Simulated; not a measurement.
# HfO2, the end x = 0 of the monoclinic HfO2-TiO2 line (96 atoms): relaxation and levels of theory

Which bonds does the relaxation leave, and how do the Kohn-Sham gap, forces and pressure change with k-mesh and functional?

Calculated with an electronic-structure code: Kohn-Sham DFT, PBE, PAW (set soft_2), plane waves; cutoff 420 eV, k-mesh 2×2×2, fermi-dirac smearing of 0.025 eV.

**The cell**

The cell holds 96 atoms: 32 Hf and 64 O. Its edges and angles: a = 10.280 Å, b = 10.380 Å, c = 10.640 Å, α = 90.0°, β = 99.6°, γ = 90.0°. It derives from HfO2 (monoclinic HfO2-TiO2), repeated 2×2×2. Monoclinic HfO2-TiO2: 96 atoms, 0 of 32 Hf sites given to Ti at random, cell and internal coordinates interpolated linearly between the end members (Vegard's rule); not relaxed, displaced by a Gaussian of 0.02 Å. Lattice constants are starting values near those of PBE.

Cell and atoms were relaxed with PBE. The walk converged after 6 steps by the program's count, with a largest force component of 0.00127 eV/Å; it began at an r.m.s. force component of 0.41 eV/Å. The edges went from 10.280, 10.380, 10.640 to 10.322, 10.424, 10.704 Å, and the volume from 11.661 to 11.827 Å³ an atom (+1.4 %).

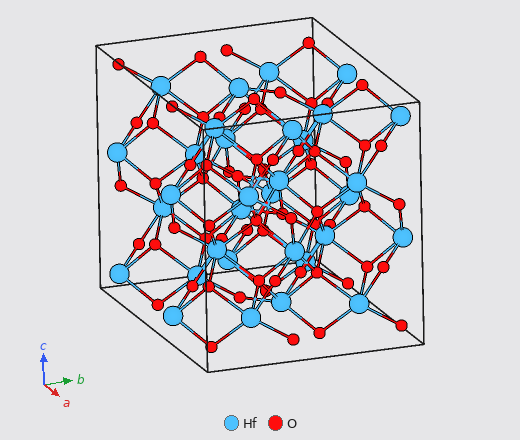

The relaxed cell.

The input of the reference single point:

```yaml
crystal:
  lattice:
    - [10.32208, 2.0e-05, -0.0071]
    - [2.0e-05, 10.42375, 2.0e-05]
    - [-1.78893, 1.0e-05, 10.55359]
  atoms:
    - { symbol: Hf, position: [0.13795, 0.02163, 0.10441] }
    - { symbol: Hf, position: [0.36221, 0.27163, 0.14605] }
    - { symbol: Hf, position: [0.36221, 0.47874, 0.39604] }
    - { symbol: Hf, position: [0.13796, 0.22874, 0.35442] }
    [... 90 atom lines left out ...]
    - { symbol: O, position: [0.77551, 0.62158, 0.76191] }
    - { symbol: O, position: [0.72466, 0.87158, 0.98857] }
kpoints:
  mp_grid: { grid: [2, 2, 2] }
hamiltonian:
  xc: pbe
scf:
  occupations: { method: fermi_dirac, width: 0.025 }
output:
  forces: true
  stress: true
  populations: true
  dos:
    method: { smearing: { sigma: 0.08 } }
    de: 0.05
    projected: { site_lists: { Hf: [Hf], O: [O] } }
  eigenvalues: true
  write_density: true
  write_potential: true
  volumetric_format: npy
```

**Bonds after relaxation**

Bonds by pair of elements; cutoffs follow the first minimum of g(r), held within bounds set by covalent radii, and pairs that aren't listed don't count as bonded:

```csv
pair A-B,cutoff (Å),bonds,mean length (Å),spread (Å),shortest (Å),B about A,A about B
O-Hf,2.82,224,2.16,0.079,2.05,3.5,7
```

How many atoms have how many bonded neighbours:

```csv
element,mean,3,4,7
Hf,7,0,0,32
O,3.5,32,32,0
```

**Levels of theory**

Single points at the relaxed geometry:

| functional | k-mesh | Kohn-Sham gap (eV) | pressure (GPa) | r.m.s. force component (eV/Å) | SCF cycles | time |
| --- | --- | --- | --- | --- | --- | --- |
| PBE | 2×2×2 | 4.040 | 0.01 | 0.001 | 9 | 23 s |
| PBE | 3×3×2 | 4.040 | 0.01 | 0.001 | 9 | 24 s |
| PBE | 1×1×1 | 4.037 | 0.04 | 0.006 | 9 | 6.5 s |
| HSE06 | 1×1×1 | 5.634 | -5.48 | 0.086 | 23 | 57 s |
| r2SCAN | 2×2×2 | 4.540 | -5.51 | 0.042 | 9 | 15 s |

The gap is that between the highest filled and lowest empty Kohn-Sham level on the run's k-points. Cutoffs: 420 eV for PBE and HSE06; 500 eV for r2SCAN.

**Findings**

The Kohn-Sham gap is 4.04 eV with PBE on the 2×2×2 mesh and 4.04 eV on 3×3×2. On the 1×1×1 mesh HSE06 changes the gap by +1.60 eV against PBE. Carrying that shift over to the 3×3×2 mesh gives 4.04 + 1.60 = 5.64 eV, an estimate that takes the shift to be alike at all k-points. On the reference's mesh the gap changes with r2SCAN by +0.50 eV. Against the reference the pressure changes with r2SCAN by -5.5 GPa; a negative change means a smaller volume than PBE would take. The denser mesh moves the energy by -0.0 meV/atom and the pressure by -0.00 GPa.

Limits: All single points share the geometry relaxed with PBE. Spin–orbit coupling is left out, which matters for the levels of the heavy elements. In some runs the program notes that it cut back its plan to fit the GPU's memory, the atoms just miss a symmetry operation, the exchange threshold is loose for the stress and the SCF threshold is loose for the stress.

Measured cost of this study's runs, whether or not they are used above (HfO2, 96 atoms), all on 1 × NVIDIA H100 80GB HBM3 with 6 threads of AMD EPYC 7R13 (Zen 3), shared host:

| run | level | k-mesh | cutoff | wall time |
| --- | --- | --- | --- | --- |
| SCF | PBE | 2×2×2 | 420 eV | 8.6 s |
| cell relaxation | PBE | 2×2×2 | 420 eV | 74 s |
| SCF and DOS | PBE | 2×2×2 | 420 eV | 23 s |
| SCF and DOS | PBE | 3×3×2 | 420 eV | 24 s |
| SCF and DOS | PBE | 1×1×1 | 420 eV | 6.5 s |
| SCF and DOS | HSE06 | 1×1×1 | 420 eV | 57 s |
| SCF and DOS | r2SCAN | 2×2×2 | 500 eV | 15 s |

[Logs are printed without paths, hosts, clocks, repeated set-up lines and the standing remarks that a program may print on its own settings, such as how far it seeks lower states.]

[Hosts, paths, dates, database ids (printed as entryN), source tags and the programs' standing remarks are cut or masked in the printed files.]
